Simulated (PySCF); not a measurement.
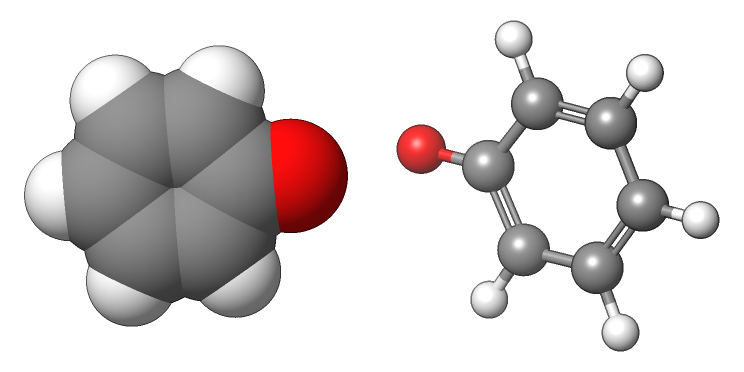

Both panels show the same species. Colours: oxygen red, carbon grey, hydrogen white.

Charge −1, singlet. The computed structure is the end point of a PBE0-D3(BJ)/def2-TZVP optimisation. No frequency run is at hand to confirm it as a minimum.

What does the picture show?

Formula C₆H₅O⁻. Its SMILES string is `[O-]c1ccccc1`. Independent rings (smallest set): 1 of 6 members, 1 of them aromatic. This geometry has C2v symmetry. All atoms lie on one plane. Coordination: 6 C trigonal planar.

More results for the same structure follow; atom numbers are the same in all pictures, views and colours differ.

### Geometry

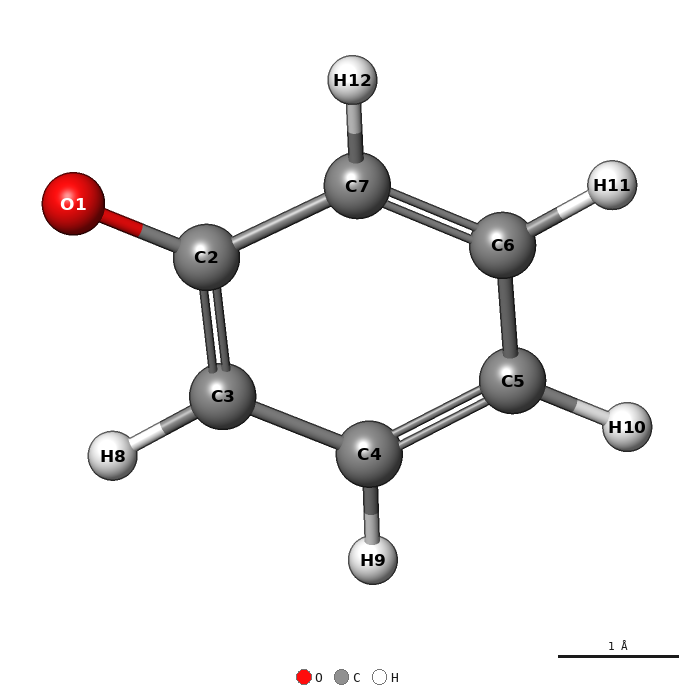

No frequency run is at hand to confirm it as a minimum.

Give the bond lengths.

```csv
bond,length (Å),order
O1–C2,1.259,single
C2–C3,1.440,aromatic
C2–C7,1.440,aromatic
C3–C4,1.380,aromatic
C3–H8,1.087,single
C4–C5,1.396,aromatic
C4–H9,1.090,single
C5–C6,1.396,aromatic
C5–H10,1.085,single
C6–C7,1.380,aromatic
C6–H11,1.090,single
C7–H12,1.087,single
```

### Charges

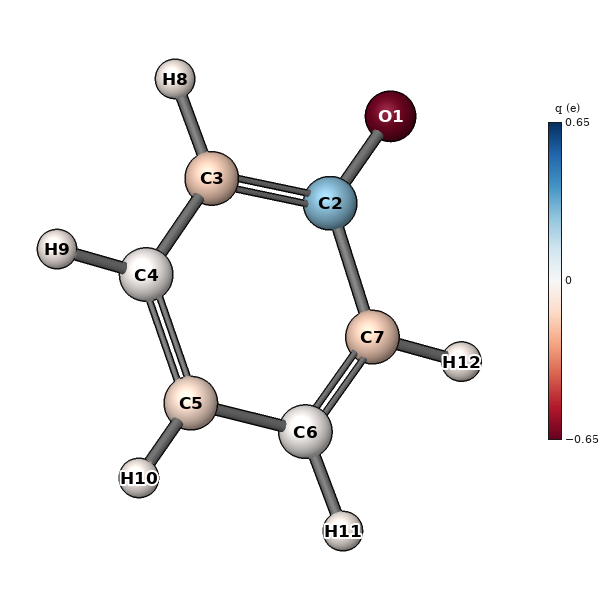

Atoms are coloured by their Mulliken charges. No frequency run is at hand to confirm it as a minimum. Properties computed with PBE0/pcSseg-2, gas phase (PySCF 2.14.0).

**Which atom carries the highest charge (most positive or least negative)?**

C2 (0.27 e).

**And the lowest?**

O1 (−0.63 e).

Give the Mulliken charges atom by atom.

| atom | value (e) |
| --- | --- |
| O1 | −0.63 |
| C2 | 0.27 |
| C3 | −0.15 |
| C4 | −0.02 |
| C5 | −0.11 |
| C6 | −0.02 |
| C7 | −0.15 |
| H8 | −0.04 |
| H9 | −0.04 |
| H10 | −0.04 |
| H11 | −0.04 |
| H12 | −0.04 |

### NMR shielding

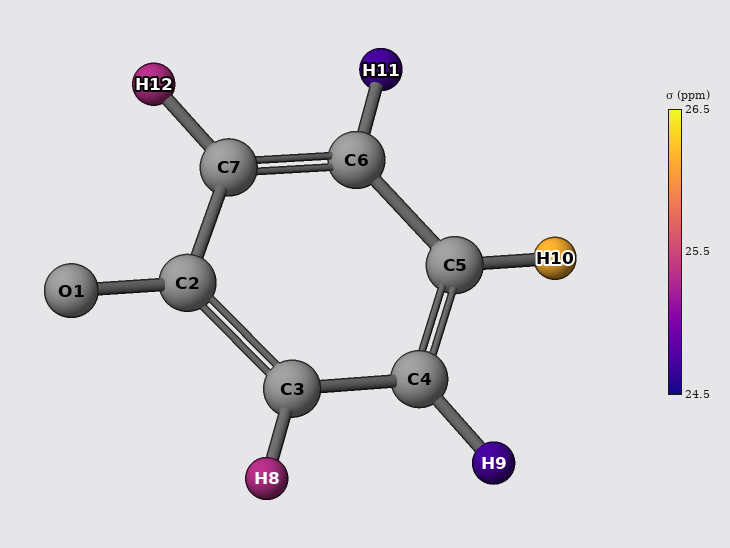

Atoms are coloured by their isotropic NMR shieldings (H only, the others grey). No frequency run is at hand to confirm it as a minimum. Level of theory: GIAO PBE0/pcSseg-2 NMR shielding, non-relativistic, gas phase (PySCF 2.14.0).

Give the isotropic NMR shieldings of the H atoms atom by atom.

```json
{"atom": "H8", "σ (ppm)": "25.35"}
{"atom": "H9", "σ (ppm)": "24.73"}
{"atom": "H10", "σ (ppm)": "26.15"}
{"atom": "H11", "σ (ppm)": "24.73"}
{"atom": "H12", "σ (ppm)": "25.35"}
```

### Levels of theory compared

No frequency run is at hand to confirm it as a minimum. Program: PySCF 2.14.0.

Compare HOMO energy (eV) at these levels: CAM-B3LYP/aug-cc-pVTZ; PBE0/aug-cc-pVTZ; PBE0/pcSseg-2; ωB97X-D/aug-cc-pVTZ.

```
                level  HOMO energy (eV)
CAM-B3LYP/aug-cc-pVTZ             −1.63
     PBE0/aug-cc-pVTZ             −0.48
        PBE0/pcSseg-2             −0.41
  ωB97X-D/aug-cc-pVTZ             −2.15
```

Mulliken values depend strongly on the basis set and can even reverse the polarity of a bond.

Wall times with 12 atoms in the input: TDDFT CAM-B3LYP/aug-cc-pVTZ, 3 min; PBE0/pcSseg-2 NMR shielding, 3.8 min; TDDFT PBE0/aug-cc-pVTZ, 4.1 min; TDDFT wB97X-D/aug-cc-pVTZ, 7.6 min; PBE0-D3(BJ)/def2-TZVP geometry optimisation, 12 min. They ran on 2 threads of Intel Xeon at 2.5 GHz. Each time covers all that its run computed. The hosts were shared, so the times are rough.
